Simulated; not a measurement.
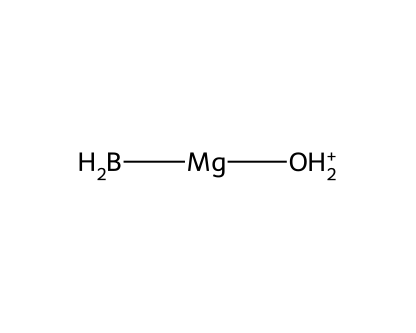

Source: calculation with the program.

A structural formula. State: charge +1, singlet.

Give its SMILES.

[BH2][Mg][OH2+]

Give the formula, hydrogens included.

BH4MgO, charge +1.

The PBE0-D4/def2-TZVP relaxation behind this (7 atoms in its input) needed 49 s of wall time on 2 threads of Arm Neoverse V1. The host was shared with other jobs. The program was a development build.
